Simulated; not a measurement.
# 1T-NiF2 monolayer in a perpendicular field

Aim: how the 1T-NiF2 monolayer screens a field along its normal, and what the field does to its bands. A positive field points along +c.

Main program and level: unnamed code; plane-wave DFT, PBE-D3(BJ), built-in PAW.

## 1. Set-up

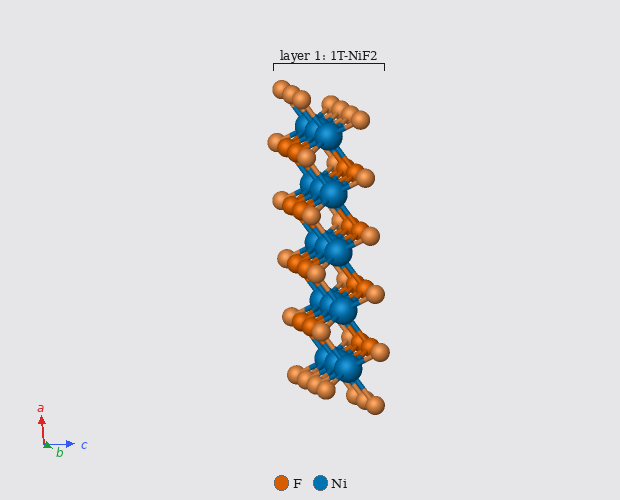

The cell as given, from the side, with the c axis across the page (fluorine orange, nickel blue). 4×2×1 cells are drawn. Some periodic images of atoms are drawn too.

The cell holds 3 atoms: 2 F and 1 Ni. Its edges and angles: a = 2.465 Å, b = 2.465 Å, c = 35.198 Å, α = 90.0°, β = 90.0°, γ = 120.0°. Vacuum lies along c.

## 2. Relaxation

The starting cell is a guess, so the in-plane lattice and the atoms are relaxed first, with the slab cut off from its images along the normal.

File input.yaml:

```yaml
crystal:
  lattice:
    - [2.464748, 0.0, 0.0]
    - [-1.232374, 2.1345343819, 0.0]
    - [0.0, 0.0, 35.1984086962]
  atoms:
    - { symbol: F, position: [0.6666666667, 0.3333333333, 0.4701917107] }
    - { symbol: Ni, position: [0.0, 0.0, 0.5], spin: 2.0 }
    - { symbol: F, position: [0.3333333333, 0.6666666667, 0.5298082893] }
  periodic: [true, true, false]
magnetization:
  spin_polarized: true
kpoints:
  mp_grid: { grid: [18, 18, 1] }
hamiltonian:
  xc: pbe
  dispersion: d3bj
scf:
  occupations: { method: fermi_dirac, width: 0.05 }
  convergence: { dr2_threshold: 1.0e-09 }
relax:
  f_tol: 0.004
  max_steps: 90
  cell: {}
output:
  write_potential: true
  write_density: true
  volumetric_format: npy
```

Started as:

```
$ dft run input.yaml --threads 2 --pin off --max-ram 3072MiB --backend cpu --events-out ev --progress --plain --runs-dir out
```

Numbers of over 12 decimals in the logs are rounded to 6 here.

The program printed:

```text
Warning: relax.cell: scf.convergence.dr2_threshold = 1e-9 eV is looser than the 2.04957942132e-10 eV advised for a relaxation that steers and ends on the stress (1e-10 eV for each atom of the cell: 3, times the square of relax.cell.stress_2d_tol = 0.05 N/m over 12.1 Å (the atoms' height at the walk's start and 5 Å past either face), 4.133e-2 GPa, over a crystal's default 0.05). What an SCF threshold leaves in a stress goes as its square root, and in the free energy as the threshold itself, and one threshold admits the most on a small cell: [figures from the program's tests cut] Set scf.convergence.dr2_threshold to 2.04957942132e-10 eV or tighter. [rest of the remark cut]
Engine: dft, x86_64-unknown-linux-gnu
Pseudopotentials: kind: paw
Pseudopotential: F, paw, valence charge 7, recommended cutoff 420 eV (normal), F.paw
Pseudopotential: Ni, paw, valence charge 18, recommended cutoff 420 eV (normal), Ni.paw
Functional definition: PBE
  parameter kappa = 0.804
  parameter beta = 0.066725
  exchange = pbe_x(kappa = kappa, mu = beta*pi^2/3)
  correlation = pbe_c(beta = beta)
Crystal: 3 atoms, lattice volume = 185.182 Å³
Basis set: ecut = 420 eV, 3495 PW (Γ), exchange–correlation on 36×36×480 points (8 copies of the dense FFT grid, shifted against one another)
Bands: 21, of which v1, the nominal top of the filled ones, is band 16 counted from 1 (15 counted from 0)
Symmetry: 12 space group operations
Space group: P-3m1 (ITA 164), of the structure as read, at distance tolerance 5.7e-5 Å
Magnetic group: BNS 164.85 (UNI 1315), of the structure as read, at distance tolerance 5.7e-5 Å
k-points: 37 of 324
Non-local potential: F, projectors of the file, l = 0: 2, l = 1: 2, l = 2: 1
Non-local potential: Ni, projectors of the file, l = 0: 3, l = 1: 2, l = 2: 3, l = 3: 1
PAW form: soft (Blöchl's): semilocal exchange-correlation on the pseudo side does not see the compensation charge
PAW one-centre angular grid: F, 110 points (default); XC on 64 Gauss nodes
PAW one-centre angular grid: Ni, 590 points (default); XC on 64 Gauss nodes
Initial density: superposition of atomic densities (neutral atoms: chi_scale 0, normalization atom)
Starting moments: Σ|m| = 2 μB on 1 of 3 sites
Initial wavefunctions: pseudopotential atomic-orbital guess
Functional: x = pbe(κ = 0.804, μ = 0.219515), c = pbe(β = 0.066725)
SCF iter   1: F=—  HF=-7449.382924 eV  |F-HF|=—  |Δ(HF+E_count)|=         —  Δρ=3.63e-2 (↑3.07e-2 ↓3.63e-2)  dr2=3.09e0  dr2_m=5.12e-1  M=2.000 μB ∫|m|=2.032 μB  β_m=0.30  ethr=3.10e-3  ⟨swp⟩=14.4  Hψ=13594  notcnv=0
Mixer restart at iter 1: flushing history
preconditioner: auto → Resta (q_TF=auto, 2.036 Å⁻¹)  ε∞=1.6  [insulator: Δε(μ)=0.826 eV  Ē_g=17.602 eV  σ=0.050 eV  W_gap=1.00  n_scr=22 (ndim 8)  ℏωp=13.4 eV  f_vac=0.853  D(μ)=0.00/eV (n_scr^D=0)  ε∞_Penn≈1.6  vacuum switching on, ρ_ref=2.2e-2 e/Å³]
spin=Collinear: Resta preconditioning applied to the charge; magnetization (m = ρ↑ − ρ↓) channel mixes plain (no charge-response kernel on spin).
SCF iter   2: F=—  HF=-7449.518842 eV  |F-HF|=—  |Δ(HF+E_count)|=   1.36e-1  Δρ=2.19e-2 (↑1.37e-2 ↓2.19e-2)  dr2=4.70e-1  dr2_m=2.48e-1  M=2.000 μB ∫|m|=2.029 μB  β_m=0.42  ethr=3.10e-3  ⟨swp⟩=4.0  Hψ=4248  notcnv=0
SCF iter   3: F=—  HF=-7451.406259 eV  |F-HF|=—  |Δ(HF+E_count)|=    1.89e0  Δρ=1.02e-2 (↑4.40e-3 ↓1.02e-2)  dr2=3.60e-2  dr2_m=6.58e-2  M=2.000 μB ∫|m|=2.034 μB  β_m=0.53  ethr=1.47e-3  ⟨swp⟩=3.8  Hψ=4469  notcnv=0  defer=7
SCF iter   4: F=—  HF=-7452.123083 eV  |F-HF|=—  |Δ(HF+E_count)|=         —  Δρ=8.45e-3 (↑2.21e-3 ↓8.45e-3)  dr2=1.09e-1  dr2_m=3.10e-2  M=2.000 μB ∫|m|=2.042 μB  β_m=0.53  ethr=1.12e-4  ⟨swp⟩=4.6  Hψ=4381  notcnv=0  defer=7
SCF iter   5: F=—  HF=-7452.195408 eV  |F-HF|=—  |Δ(HF+E_count)|=   7.23e-2  Δρ=2.05e-3 (↑2.05e-3 ↓1.29e-3)  dr2=1.45e-3  dr2_m=3.81e-3  M=2.000 μB ∫|m|=2.049 μB  β_m=0.64  ethr=1.12e-4  ⟨swp⟩=4.2  Hψ=4584  notcnv=0  defer=20
SCF iter   6: F=—  HF=-7452.194132 eV  |F-HF|=—  |Δ(HF+E_count)|=   1.28e-3  Δρ=1.56e-3 (↑4.06e-4 ↓1.56e-3)  dr2=3.39e-3  dr2_m=1.23e-3  M=2.000 μB ∫|m|=2.050 μB  β_m=0.63  ethr=4.54e-6  ⟨swp⟩=3.8  Hψ=4347  notcnv=0  defer=20
SCF iter   7: F=—  HF=-7452.194314 eV  |F-HF|=—  |Δ(HF+E_count)|=   1.83e-4  Δρ=1.74e-4 (↑1.14e-4 ↓1.74e-4)  dr2=2.67e-5  dr2_m=2.49e-5  M=2.000 μB ∫|m|=2.051 μB  β_m=0.72  ethr=4.54e-6  ⟨swp⟩=3.3  Hψ=3531  notcnv=0  defer=23
SCF iter   8: F=—  HF=-7452.194309 eV  |F-HF|=—  |Δ(HF+E_count)|=   5.05e-6  Δρ=2.28e-5 (↑2.28e-5 ↓1.96e-5)  dr2=1.36e-6  dr2_m=2.85e-7  M=2.000 μB ∫|m|=2.051 μB  β_m=0.71  ethr=8.36e-8  ⟨swp⟩=4.2  Hψ=4291  notcnv=0  defer=23
SCF iter   9: F=—  HF=-7452.194309 eV  |F-HF|=—  |Δ(HF+E_count)|=   9.90e-8  Δρ=2.24e-5 (↑6.93e-6 ↓2.24e-5)  dr2=1.06e-6  dr2_m=1.65e-7  M=2.000 μB ∫|m|=2.051 μB  β_m=0.78  ethr=4.26e-9  ⟨swp⟩=3.1  Hψ=3191  notcnv=0  defer=24
SCF iter  10: F=—  HF=-7452.194309 eV  |F-HF|=—  |Δ(HF+E_count)|=   2.28e-7  Δρ=3.39e-6 (↑1.43e-6 ↓3.39e-6)  dr2=2.04e-8  dr2_m=5.79e-9  M=2.000 μB ∫|m|=2.051 μB  β_m=0.89  ethr=3.31e-9  ⟨swp⟩=3.0  Hψ=2854  notcnv=0  defer=23
SCF iter  11: F=—  HF=-7452.194310 eV  |F-HF|=—  |Δ(HF+E_count)|=   4.46e-8  Δρ=4.36e-7 (↑1.77e-7 ↓4.36e-7)  dr2=7.60e-11  dr2_m=1.39e-10  M=2.000 μB ∫|m|=2.051 μB  β_m=0.93  ethr=6.39e-11  ⟨swp⟩=4.0  Hψ=3934  notcnv=0  defer=23
SCF iter  12: F=-7452.194310 eV  HF=-7452.194310 eV  |F-HF|=1.73e-11  |Δ(HF+E_count)|=  5.73e-11  Δρ=8.25e-8 (↑1.53e-8 ↓8.25e-8)  dr2=1.15e-11  dr2_m=2.28e-12  M=2.000 μB ∫|m|=2.051 μB  ethr=1.00e-12  ⟨swp⟩=8.2  Hψ=11812  notcnv=0
SCF 1 converged in 12 iterations: F = -7452.194310 eV  dr2 = 1.15e-11
  greatest PAW one-centre occupation: 1.004 electrons in one spin orbital (limit 2), on the Ni atom at site 1 (counted from 0), in its partial waves of l = 1
relax step   1: F+E_penalty+E_count = -7452.19430952 eV  Δ(F+E_penalty+E_count) = +0.000e0 eV  max|allowed force component| = 6.963e0 eV/Å  Δτ_max = 0.0000 Å  P = +64.306 N/m  Ω = 185.182 Å³  fix = [c, alpha, beta]  reactions: c +0.000 N/m  (12 SCF iters, accepted)
Crystal: 3 atoms, lattice volume = 203.686 Å³
Basis set: ecut = 420 eV, 4083 PW (Γ), exchange–correlation on 36×36×480 points (8 copies of the dense FFT grid, shifted against one another)
Initial density: handed on by an earlier stage of this run
Starting moments: Σ|m| = 2 μB on 1 of 3 sites; this step starts from the density that it was given
Initial wavefunctions: those handed on with the density
iter 1 solved again at ethr=3.16e-4 eV; its pass at ethr=3.10e-3 eV (dr2=1.01e-1 eV) is discarded
[...]
iter 1 solved again at ethr=6.65e-7 eV; its pass at ethr=3.10e-3 eV (dr2=2.13e-4 eV) is discarded
SCF iter   1: F=—  HF=-7456.040076 eV  |F-HF|=—  |Δ(HF+E_count)|=         —  Δρ=5.83e-5 (↑2.39e-5 ↓5.83e-5)  dr2=3.36e-7  dr2_m=2.06e-6  M=2.000 μB ∫|m|=2.051 μB  β_m=0.65  ethr=6.65e-7  ⟨swp⟩=5.4  Hψ=16503  notcnv=0
eigensolver tolerance schedule: the retry pair's looser diagonalisation over-reported the residual by 631.70 of it (diagonalisation noise at 0.16 of the residual, at the tolerance the schedule requests for it); recorded, not acted on — ethr = c·dr2/N_el stays at c = 1.0e-1
preconditioner: auto → Resta (q_TF=auto, 1.890 Å⁻¹)  ε∞=1.6  [insulator: Δε(μ)=1.537 eV  Ē_g=13.857 eV  σ=0.050 eV  W_gap=1.00  n_scr=20 (ndim 8)  ℏωp=10.7 eV  f_vac=0.865  D(μ)=0.00/eV (n_scr^D=0)  ε∞_Penn≈1.6  vacuum switching on, ρ_ref=1.4e-2 e/Å³]
spin=Collinear: Resta preconditioning applied to the charge; magnetization (m = ρ↑ − ρ↓) channel mixes plain (no charge-response kernel on spin).
SCF iter   2: F=—  HF=-7456.041888 eV  |F-HF|=—  |Δ(HF+E_count)|=   1.81e-3  Δρ=2.05e-5 (↑8.61e-6 ↓2.05e-5)  dr2=8.52e-8  dr2_m=2.53e-7  M=2.000 μB ∫|m|=2.051 μB  β_m=0.63  ethr=1.05e-9  ⟨swp⟩=3.6  Hψ=4251  notcnv=0
SCF iter   3: F=—  HF=-7456.042428 eV  |F-HF|=—  |Δ(HF+E_count)|=   5.39e-4  Δρ=3.62e-6 (↑3.03e-6 ↓3.62e-6)  dr2=6.22e-8  dr2_m=1.69e-9  M=2.000 μB ∫|m|=2.051 μB  β_m=0.52  ethr=2.66e-10  ⟨swp⟩=3.7  Hψ=4462  notcnv=0
SCF iter   4: F=—  HF=-7456.042511 eV  |F-HF|=—  |Δ(HF+E_count)|=   8.36e-5  Δρ=3.36e-7 (↑3.29e-7 ↓3.36e-7)  dr2=9.65e-10  dr2_m=4.04e-11  M=2.000 μB ∫|m|=2.051 μB  β_m=0.51  ethr=1.95e-10  ⟨swp⟩=3.2  Hψ=3529  notcnv=0
iter 5 met the thresholds in force, and the SCF goes on: an eigenvalue changes by 14.14 meV, over its tolerance of 0.06 meV (output.eigenvalues, Limitations)
SCF iter   5: F=-7456.042512 eV  HF=-7456.042512 eV  |F-HF|=8.02e-8  |Δ(HF+E_count)|=   6.82e-7  Δρ=4.45e-7 (↑1.33e-7 ↓4.45e-7)  dr2=6.23e-10  dr2_m=1.46e-10  M=2.000 μB ∫|m|=2.051 μB  β_m=0.65  ethr=3.02e-12  ⟨swp⟩=14.5  Hψ=13283  notcnv=0
iter 6 met the thresholds in force, and the SCF goes on: an eigenvalue changes by 5.52 meV, over its tolerance of 0.05 meV (output.eigenvalues, Limitations)
SCF iter   6: F=-7456.042512 eV  HF=-7456.042512 eV  |F-HF|=1.72e-8  |Δ(HF+E_count)|=   6.31e-8  Δρ=2.32e-7 (↑3.81e-8 ↓2.32e-7)  dr2=1.32e-10  dr2_m=3.77e-11  M=2.000 μB ∫|m|=2.051 μB  β_m=1.00  ethr=1.95e-12  ⟨swp⟩=9.0  Hψ=9918  notcnv=0
Mixer restart at iter 6: flushing history
iter 7 met the thresholds in force, and the SCF goes on: an eigenvalue changes by 0.07 meV, over its tolerance of 0.05 meV (output.eigenvalues, Limitations)
SCF iter   7: F=-7456.042512 eV  HF=-7456.042512 eV  |F-HF|=2.18e-11  |Δ(HF+E_count)|=   1.73e-8  Δρ=1.15e-7 (↑1.15e-7 ↓9.80e-8)  dr2=8.44e-11  dr2_m=2.28e-13  M=2.000 μB ∫|m|=2.051 μB  β_m=1.00  ethr=1.00e-12  ⟨swp⟩=8.2  Hψ=10150  notcnv=0  κ⁻¹=1.0e0(r=1)
iter 8 met the thresholds in force, and the SCF goes on: an eigenvalue changes by 0.054 meV, over its tolerance of 0.053 meV (output.eigenvalues, Limitations)
SCF iter   8: F=-7456.042512 eV  HF=-7456.042512 eV  |F-HF|=2.15e-10  |Δ(HF+E_count)|=  9.09e-13  Δρ=1.41e-7 (↑4.55e-8 ↓1.41e-7)  dr2=6.86e-11  dr2_m=6.88e-12  M=2.000 μB ∫|m|=2.051 μB  β_m=1.00  ethr=1.00e-12  ⟨swp⟩=6.2  Hψ=8679  notcnv=0  κ⁻¹=2.9e-2(r=2)
SCF iter   9: F=-7456.042512 eV  HF=-7456.042512 eV  |F-HF|=1.08e-10  |Δ(HF+E_count)|=  3.82e-11  Δρ=3.22e-8 (↑3.27e-9 ↓3.22e-8)  dr2=3.04e-12  dr2_m=7.24e-13  M=2.000 μB ∫|m|=2.051 μB  ethr=1.00e-12  ⟨swp⟩=6.0  Hψ=8013  notcnv=0
SCF 19 converged in 9 iterations: F = -7456.042512 eV  dr2 = 3.04e-12
relax step  19: F+E_penalty+E_count = -7456.04251211 eV  Δ(F+E_penalty+E_count) = -2.786e-4 eV  max|allowed force component| = 9.047e-6 eV/Å  Δτ_max = 0.0000 Å  P = +0.004 N/m  Ω = 289.863 Å³  fix = [c, alpha, beta]  reactions: c +0.000 N/m  stress off target by 3.97e-3 N/m on what of the cell is left free  SCF on the basis re-selected at this cell (its energy is not comparable with the rows above)  (9 SCF iters)
basis re-selected at this cell: Δ(F+E_penalty+E_count) = -2.786e-4 eV, ΔP = +0.002 N/m vs the last step (what re-selecting the basis moved, of the pressure what is left beyond the Pulay correction that the steps carried, after the strain that the cell walked since its last selection, with what the two solves' SCF thresholds leave and, on support functions, any second-order correction that the steps lacked; it is no m [...]
WARN: The output density's exchange-correlation potential varies sharply where the density is thin. Do not read a vacuum level from v_tot or v_xc, or from such a field of the output density. On a cell that repeats whose density bears no net charge and no dipole along the vacuum's axis use v_es (v_loc + v_h of the components); under efield.dipole_correction with no amplitude use v_es + v_field, which holds any externa [...]
SCF converged after 9 iterations
an eigenvalue changed by more than its tolerance at an iteration that met the thresholds in force, so the SCF went on 4 times, its first undamped step at iteration 6: the last check found none over its tolerance
Magnetization: 2.0000 μB (17.0000 up, 15.0000 down)
Absolute magnetization: 2.0496 μB (∫|ρ↑−ρ↓|, with the PAW one-centre terms)
Spin contamination: 0.0016 ħ² per cell (⟨S²⟩ above its minimum at these occupations)
Per-site moments (μB) at R_I (Å): [(0.145634, 0.839766), (1.651136, 0.839766), (0.145634, 0.839766)]
Free energy (F): -7456.042512 eV
Harris-Foulkes:  -7456.042512 eV  (|F-HF|=1.08e-10)
Internal energy: -7456.042512 eV  (E = F + TS)
E sigma→0 (E₀):  -7456.042512 eV
Entropy (-TS):   -0.000000 eV (-0.000 meV/atom)
Fermi energy:    -6.431951 eV
--- Per-component energies (eV) ---
  E_band       = -969.696123
  E_kinetic    = 685.774399
  E_local      = -94343.547842  (includes V_loc(G=0)·N_el)
  E_nonlocal   = 791.977624
  E_hartree    = 46433.798464
  E_xc         = -240.078381
  E_vxc        = -308.078486  (∫ρ·V_xc dr)
  E_paw        = -2034.919036  (= ΣΔE_a)
  E_vpaw       = -663.423831  (= ΣTr[D̂ρ^β])
  E_aug_tail   = 0.004908  (compensation charges beyond the density's cutoff)
  E_ewald      = 41251.173999
  E_disp       = -0.226646  (pairwise vdW)
  E_smearing   = -0.000000  (= −TS)
  E_closure    = 0.000000  (closes the sum)
  Σ components = -7456.042512   (vs F -7456.042512, Δ=0.00e0)
--- Forces (eV/Å), atoms counted from 1 ---
  atom   1  F      0.00000000     0.00000000    -0.00000905
  atom   2  Ni    -0.00000000     0.00000000     0.00000000
  atom   3  F      0.00000000    -0.00000000     0.00000905
  max |Σ_I F_I| component: 2.31e-18 eV/Å
--- 2D stress c σ (N/m, compression-positive) ---
        0.003969       0.000000      -0.000000
        0.000000       0.003969      -0.000000
       -0.000000      -0.000000       0.000000
  P = ½ c Tr σ = 0.0040 N/m
--- Band table (eV; the first three rows and the last of 74) ---
  k-point 0 ↑: bands = [... 12 lower, -8.9026, -8.9026, -8.1335, -7.6463, -7.6463, -3.3731, -0.9042, -0.0469, ... 1 higher]
  k-point 1 ↑: bands = [... 12 lower, -8.8833, -8.8686, -8.1342, -7.6916, -7.6625, -3.2626, -0.8288, 0.0167, ... 1 higher]
  k-point 2 ↑: bands = [... 12 lower, -8.8434, -8.7804, -8.1419, -7.8107, -7.7073, -2.9450, -0.6104, 0.2071, ... 1 higher]
  k-point 36 ↓: bands = [... 12 lower, -7.6135, -7.4316, -7.4316, -5.4795, -5.4795, 2.5865, 4.4296, 4.4296, ... 1 higher]
  the weakly bound empty levels are not read free of the cell's end (no_gap_told)
--- Relaxed structure (15 steps of the walk, 15 accepted, 4 SCFs on fresh bases) ---
  F+E_penalty+E_count = -7456.04251211 eV   max|allowed force component| = 9.047e-6 eV/Å   (the final SCF, on the basis selected at the relaxed cell)
  cell:  # Å, volume = 289.8632 Å³
    - [3.083683, 0, 0]
    - [-1.541842, 2.670548, 0]
    - [0, 0, 35.1984086962]
  atoms:
    - { symbol: F, position: [0.666667, 0.333333, 0.471950] }
    - { symbol: Ni, position: [0, 0, 0.500000] }
    - { symbol: F, position: [0.333333, 0.666667, 0.528050] }
```

It took 6 min on 2 threads of Intel Xeon at 2.70GHz, shared host; peak memory 0.83 GiB.

The steps of the relaxation:

```csv
step,energy less that of the first step (eV),largest force component (eV/Å),volume (Å³)
1,0.0000,6.9633,185.18
2,-1.9830,3.5210,203.69
3,-2.9613,1.2002,223.08
4,-3.1806,0.2143,239.58
5,-3.1838,0.0577,241.75
6,-3.1845,0.0023,241.31
7*,-3.5208,0.0275,241.31
8,-3.7182,0.0616,261.56
9,-3.7525,0.0302,283.45
10,-3.7605,0.0011,279.64
11,-3.7599,0.0001,280.05
12*,-3.8361,0.0012,280.05
13,-3.8423,0.0052,286.20
14,-3.8413,0.0111,289.27
15,-3.8412,0.0104,289.44
16,-3.8412,0.0002,289.43
17*,-3.8482,0.0001,289.43
18,-3.8479,0.0000,289.86
19*,-3.8482,0.0000,289.86
```

Relaxation steps marked * repeat the geometry before them on a plane-wave basis chosen anew for their cell, so energy and pressure can jump there.

Forces are held to the 12 operations that the run works with; a distortion that breaks them can't arise in this run.

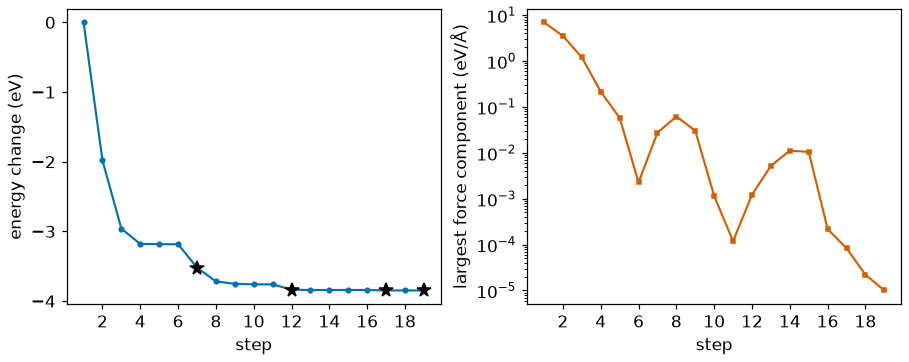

Energy and largest force along the relaxation. Stars mark steps on a basis chosen anew.

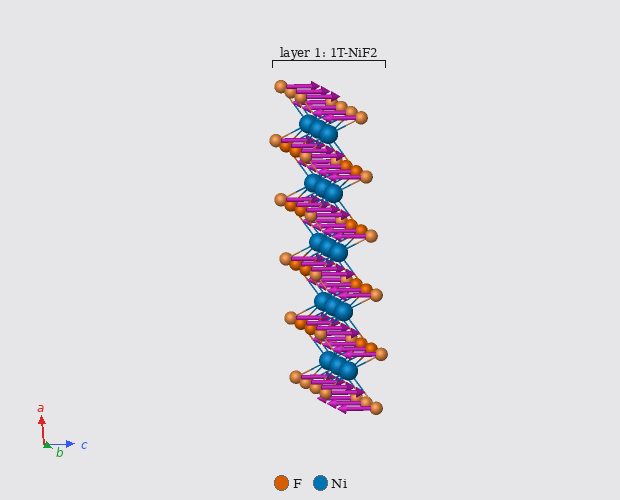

Displacements in the relaxation, exaggerated, measured against the changing cell; the longest in the cell stands for 0.06 Å. 4×2×1 cells are drawn. Some periodic images of atoms are drawn too.

```csv
cell as run,before,after,change
a (Å),2.465,3.084,+25.1 %
b (Å),2.465,3.084,+25.1 %
```

The atoms that moved most (Å, along periodic axes as changes of fractional coordinates times the final cell, across vacuum about the mean position):

```csv
atom,dx,dy,dz,length
F3,0.000,0.000,-0.062,0.062
F1,0.000,0.000,0.062,0.062
```

Final coordinates:

```cif
data_structure
_symmetry_space_group_name_H-M 'P 1'
_symmetry_Int_Tables_number 1
_cell_length_a 3.0837
_cell_length_b 3.0837
_cell_length_c 35.1984
_cell_angle_alpha 90.000
_cell_angle_beta 90.000
_cell_angle_gamma 120.000
_cell_volume 289.86
loop_
_atom_site_label
_atom_site_type_symbol
_atom_site_fract_x
_atom_site_fract_y
_atom_site_fract_z
_atom_site_occupancy
F1 F 0.66667 0.33333 0.47195 1
Ni2 Ni 0.00000 0.00000 0.50000 1
F3 F 0.33333 0.66667 0.52805 1
```

Numbers from this step:

* total moment: 2.000 μB
* site moments: 0.1456, 1.651, 0.1456 μB

Site moment by atom:

```csv
atom,site moment (μB)
F1,0.15
Ni2,1.65
F3,0.15
```

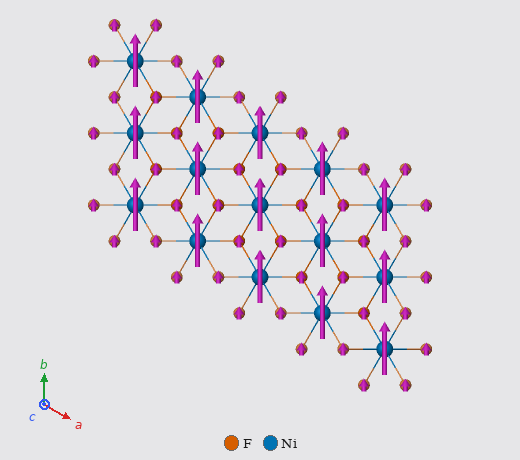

Site moment as arrows, the longest 1.65 μB. Up and down stand for the sign. Arrows give size and sign along the axis of quantisation, drawn up and down the page. Each arrow also spans its atom, so small moments look longer than they are. 4×2×1 cells are drawn. Some periodic images of atoms are drawn too.

The lattice constant a goes from 2.465 to 3.084 Å.

(Part 1 of 3 ends here.)

[Logs are printed without paths, hosts, clocks, repeated set-up lines and the standing remarks that a program may print on its own settings, such as how far it seeks lower states.]

[Hosts, paths, dates, database ids (printed as entryN), source tags and the programs' standing remarks are cut or masked in the printed files.]

[Maps of the electrostatic potential energy from the program leave out the sawtooth potential of an applied field or a dipole correction, so their vacuum need not be flat; planar profiles and work functions include it.]
